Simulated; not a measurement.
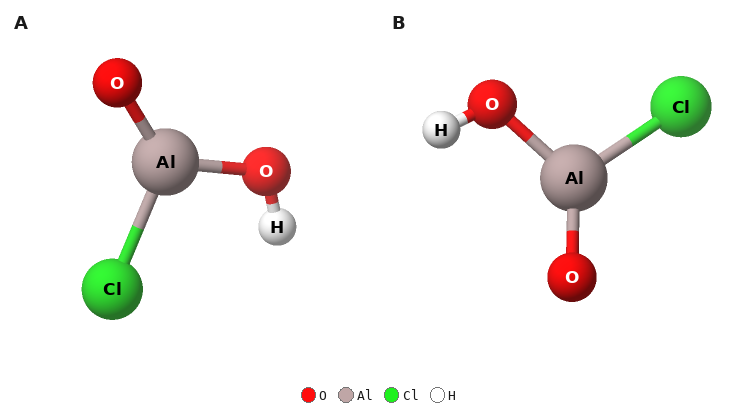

2 stationary structures of one formula. State: charge −1, singlet. Geometries: PBE0-D4/def2-TZVPD. Electronic energies: RHF-CCSD(T) (frozen core)/def2-TZVPPD, without zero-point energy. No frequency run is at hand to confirm each as a minimum.

**Rank them by energy, lowest first.**

B is lowest (Cs); A lies 1.5 kJ/mol above it (Cs).

Timing: of two timed runs behind this (CCSD(T)/def2-TZVPPD; inputs of 5 atoms), the shorter needed 59 s of wall time and the longer 70 s, on 2 threads of Arm Neoverse V2. The hosts were shared, and the program was a development build.
